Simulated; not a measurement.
```cif
data_structure
_symmetry_space_group_name_H-M 'P 1'
_symmetry_Int_Tables_number 1
_cell_length_a 4.7885
_cell_length_b 4.7885
_cell_length_c 17.2407
_cell_angle_alpha 90.000
_cell_angle_beta 90.000
_cell_angle_gamma 90.000
_cell_volume 395.33
loop_
_atom_site_label
_atom_site_type_symbol
_atom_site_fract_x
_atom_site_fract_y
_atom_site_fract_z
_atom_site_occupancy
Na1 Na 0.00000 0.50000 0.11480 1
Na2 Na 0.50000 0.00000 0.61480 1
Na3 Na 0.00000 0.00000 0.24495 1
Na4 Na 0.50000 0.50000 0.74495 1
Na5 Na 0.00000 0.50000 0.38520 1
Na6 Na 0.50000 0.00000 0.88520 1
Na7 Na 0.50000 0.50000 0.25505 1
Na8 Na 0.00000 0.00000 0.75505 1
I1 I 0.00000 0.00000 0.00000 1
I2 I 0.50000 0.50000 0.50000 1
N1 N 0.00000 0.50000 0.25000 1
N2 N 0.50000 0.00000 0.75000 1
```

Space group I-4m2; a cell that goes back to a database of computed crystals (as listed there, or changed since), not necessarily the ambient phase; a generated structure, not necessarily the stable one.

The calculation used DFT PBE, scalar-relativistic, plane waves, PAW.

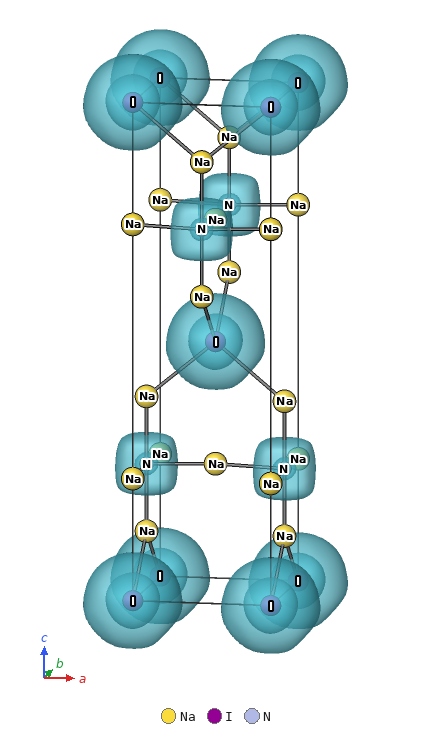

Na4IN. Isosurface of the electron localisation function at 0.65 (cyan), seen slightly off an axis. Only the valence region is drawn (cores and ρ < 0.01 e/Å³ removed). Sticks mark near contacts.

In a PAW calculation such maps are meaningful between the atoms, not at the nuclei.

Question: Describe the localisation domains.

Answer: At this value the surface marks out two regions wrapped around I (the valence shell of each) and two regions wrapped around N (the valence shell of each), counted in one cell of 12 atoms. Any copies at cell faces, edges or corners count once.

Values along some short contacts:
Na–N (2.33 Å): the ELF peaks at about 0.85 in the valence shell of N, 0.6 Å from its nucleus, and is about 0.25 at the midpoint; no localised pair shows between them. Na–I (3.11 Å): the ELF peaks at about 0.80 in the valence shell of I, 1.3 Å from its nucleus, and is about 0.70 at the midpoint.

The PBE single point behind this (6 atoms in its input) took 2.4 min of wall time on one thread of AMD EPYC 9R45 (Zen 5), with a peak memory of 1.2 GiB. Command: `dft run input.yaml --threads 1 --pin off --max-ram 2560MiB --backend cpu --events-out ev --progress --plain --runs-dir out`. The host was shared with other jobs. The program was a development build.
